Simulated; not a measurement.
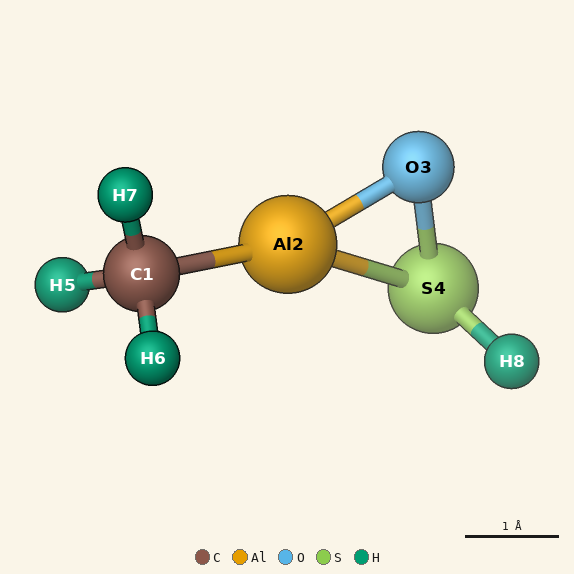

Orthographic view. Distant atoms are faded towards the background colour. The species has charge +1 and is a spin singlet. Computed geometry: PBE0-D4/def2-TZVP optimisation. No frequency run is at hand to confirm it as a minimum.

Write a Z-matrix (Å, degrees) in the order of the atom numbers, with these reference atoms: 2 to 1; 3 to 2, 1; 4 to 3, 2, 1; 5 to 1, 2, 3; 6 to 1, 5, 2; 7 to 1, 6, 5; 8 to 4, 3, 2.

```
C  
Al   1   1.904
O    2   1.719   1   157.4
S    3   1.685   2    84.0   1  -179.4
H    1   1.093   2   109.5   3   122.2
H    1   1.093   5   109.1   2  -120.1
H    1   1.093   6   109.6   5   119.9
H    4   1.358   3   100.4   2   -95.0
```

Timing: the PBE0-D4/def2-TZVP relaxation behind this (8 atoms in its input) needed 79 s of wall time on 2 threads of Arm Neoverse V1. The host was shared, so the time is rough. The program was a development build.
